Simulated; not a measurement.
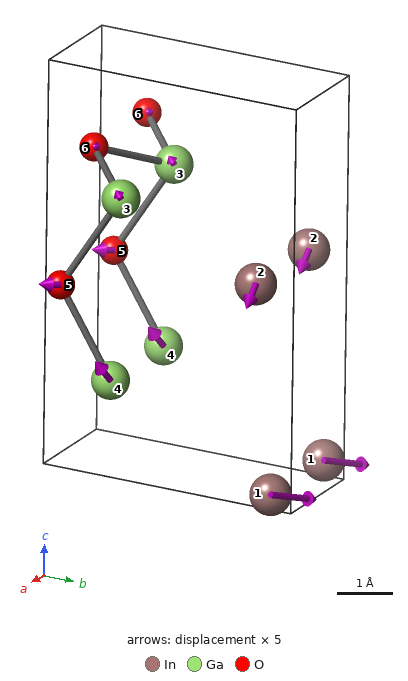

A relaxation of crystalline InGaO (a generated structure, set up in P1) (coarse preliminary run). The starting structure is drawn; purple arrows show the displacements (the part carried along by the change of the cell is left out), 5 times their true length.

The picture is a ball-and-stick view of the cell of the calculation, repeated 2 × 1 × 1 with one cell outlined, seen slightly off an axis.

These are results of DFT PBE, scalar-relativistic, plane waves, PAW, not measurements. Set-up: plane-wave cutoff 420 eV; k-point mesh 6 × 4 × 4; occupations gaussian; smearing width 0.1 eV; no spin polarisation; cell and atoms relaxed; force threshold 0.04 eV/Å; at most 70 steps.

> Atoms of which element are displaced furthest, and by how much?

Indium: up to 0.25 Å, against 0.11 Å for gallium.

> What did the optimiser do to the structure, and how much energy did it gain?

In1 moves most relative to the cell: 0.25 Å roughly along [−3 1 0]. By element the largest moves are In 0.25 Å, Ga 0.11 Å, O 0.09 Å. Cell: a 3.169 → 3.290 Å (+3.8 %), b 4.671 → 4.775 Å (+2.2 %), c 7.453 → 7.438 Å (−0.2 %), α 98.6° → 103.2°, β 92.5° → 91.4°, γ 94.9° → 94.4°. Volume +4.5 %. Among the contacts that change: Ga3–O6 1.962 → 2.025 Å, In2–O5 2.262 → 2.297 Å, Ga3–O6 (another image) 1.981 → 2.015 Å, Ga3–O5 2.037 → 2.011 Å. Bond angles that change, for instance: In1–O6–Ga3 118.4° → 113.2°, In1–O6–Ga3 126.6° → 130.6°, Ga3–O5–Ga4 117.3° → 113.9°. The space group stays P1 (No. 1). Over 6 accepted moves (8 points after the start) the energy falls by 92.9 meV per cell of the calculation. Largest force component: 0.16 eV/Å at the start, 0.02 eV/Å at the end. Pressure: 2.13 GPa at the start and 0.20 GPa at the end. The line search rejected the trial step at point 4 of the run. At 1 point the geometry stayed and the basis and grid were re-selected for the new cell (energy shift of 16.4 meV per cell of the calculation at most each time). The run took 4 min on 1 thread of Intel(R) Xeon(R) Processor @ 2.70GHz, on a shared host, peak memory 0.5 GiB.
